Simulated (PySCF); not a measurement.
# EPR calculation, with input and output: C3H5SSe

- system: C3H5SSe, multiplicity 2, SMILES CC(=S)[CH][SeH]
- method: UKS B3LYP, def2-TZVP-core on Se, pcH-1 on C H S, non-relativistic, mean-field spin-orbit, GIAO (PySCF 2.14.0)

It belongs to a series of runs on one base structure; here: H removed from sp3 C.

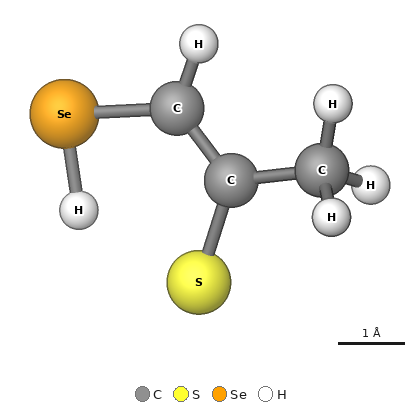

The structure (ball-and-stick view, seen at an oblique angle). Bond lengths as drawn: C–C 1.37 to 1.49 Å, C–H 1.08 to 1.09 Å, C–S 1.69 Å, C–Se 1.85 Å and H–Se 1.49 Å.

**Key numbers**

| quantity | value |
| --- | --- |
| outcome | converged |
| total energy | −2917.097969 hartree |
| ⟨S²⟩ | 0.761 |
| isotropic g | 2.0418 |
| hardware | 1 CPU thread, shared host |
| wall time | 1.7 min |
| peak memory | 0.97 GiB |

**The input**
```
{"job": {"kind": "epr", "basis": "pcH-1"}, "charge": 0, "multiplicity": 2}
C     -1.436843    -0.252752    -0.277984
C     -0.007331     0.181563    -0.229019
S      0.537133     1.269568    -1.406872
C      0.829767    -0.305225     0.745801
Se     2.611220     0.158081     0.883855
H     -1.697659    -0.868101     0.579832
H     -1.613719    -0.822032    -1.190367
H     -2.087770     0.619730    -0.307020
H      0.463515    -1.000267     1.489111
H      2.410570     1.024091    -0.309865
```

The first line tells a small driver script what to run in PySCF; the rest is the geometry in Å.

Run as:
```bash
OMP_NUM_THREADS=1 python <driver script> task.json out
```

**Output**
```
UKS, coarse grid
  cycle   1  E = -2917.01212471  |g| = 1.48e+00
  cycle   2  E = -2916.82128973  |g| = 8.60e-01
  cycle   3  E = -2916.76676547  |g| = 7.30e-01
  cycle   4  E = -2917.07944365  |g| = 1.60e-01
  cycle   5  E = -2917.09550871  |g| = 6.26e-02
  cycle   6  E = -2917.09734806  |g| = 3.01e-02
  cycle   7  E = -2917.09782872  |g| = 9.93e-03
  cycle   8  E = -2917.09789278  |g| = 5.01e-03
  cycle   9  E = -2917.09791838  |g| = 2.98e-03
  cycle  10  E = -2917.09792495  |g| = 1.13e-03
  cycle  11  E = -2917.09792684  |g| = 4.81e-04
UKS, final grid
  cycle   1  E = -2917.09796825  |g| = 8.90e-04
  cycle   2  E = -2917.09796632  |g| = 1.99e-03
  cycle   3  E = -2917.09796879  |g| = 1.01e-04
  cycle   4  E = -2917.09796880  |g| = 5.70e-05
  cycle   5  E = -2917.09796880  |g| = 2.21e-05
E = -2917.09796880 Eh   <S^2> = 0.7605 (exact 0.7500)
g shifts (ppm)      1          2          3
  rmc          -204       -204       -204
  gc            -17         47         45
  oz_so        -188      11305     107637
  total        -409      11243     107577
hyperfine (MHz)  atom isotope    a_iso     a_fc   dipolar eigenvalues
    0   13C      -2.09      -2.10     -0.85     -0.05      0.90
    1   13C     -17.32     -17.56     -2.16      0.87      1.29
    2   33S      14.03       9.21    -44.23    -43.64     87.87
    3   13C      33.38      32.26    -31.87    -31.74     63.60
    4  77Se       6.18       7.92   -104.23    -91.87    196.10
    5    1H      -0.84      -0.89     -1.93     -1.81      3.75
    6    1H       2.30       2.24     -1.88     -0.84      2.72
    7    1H       1.80       1.73     -1.85     -0.88      2.73
    8    1H     -24.95     -25.21    -15.02     -2.06     17.08
    9    1H      -8.82      -8.55     -2.40     -1.18      3.59
```

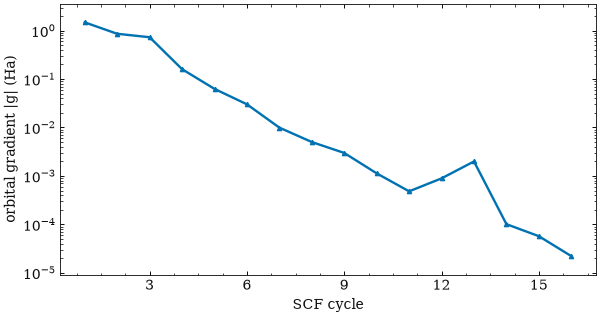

Convergence of the self-consistent field: orbital gradient |g| against the SCF cycle. All cycles printed in the log are drawn one after another.

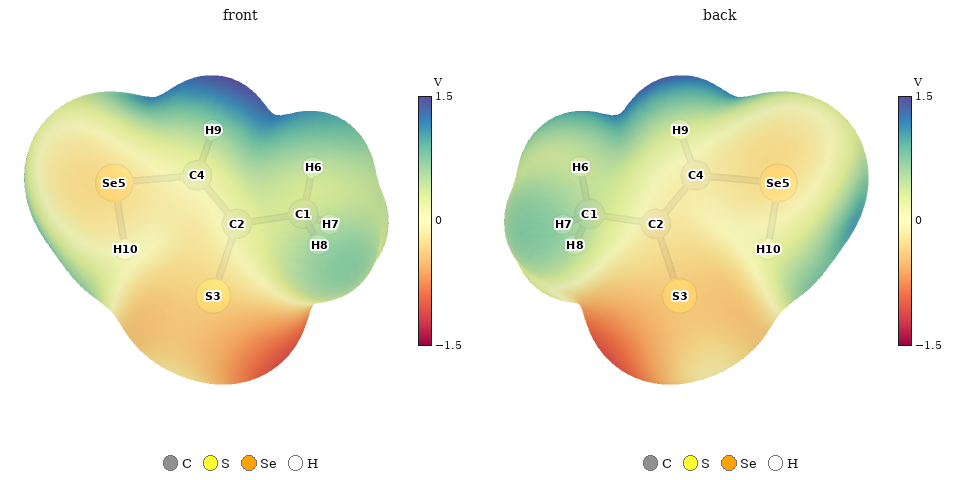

The molecular electrostatic potential painted on the density surface at 0.002 e/bohr³, seen at a tilt and from behind; red is negative and blue positive. A positive charge is drawn to the negative regions and a negative charge to the positive ones.

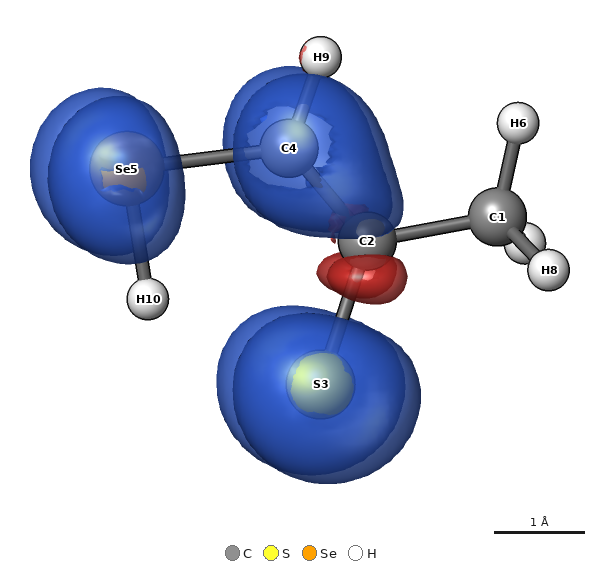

Isosurfaces of the spin density at +0.015 (blue) and −0.015 e/Å³ (red), seen face on. The unpaired spin (1 electron) lies mostly on S3 (about 0.4), C4 (about 0.3) and Se5 (about 0.2), in electrons by Hirshfeld's partition.

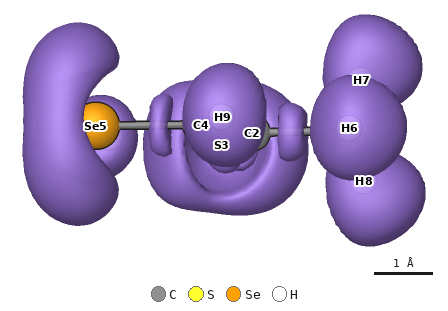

Isosurface of the electron localisation function at 0.8 (purple), seen from the side. Only the valence region is drawn (cores and ρ < 0.01 e/Å³ removed). C–S (1.69 Å): the ELF peaks at about 0.90 between the atoms (localised, shared-pair bonding).

Hardware: one thread of Arm Neoverse V2. The machine was shared with other jobs.
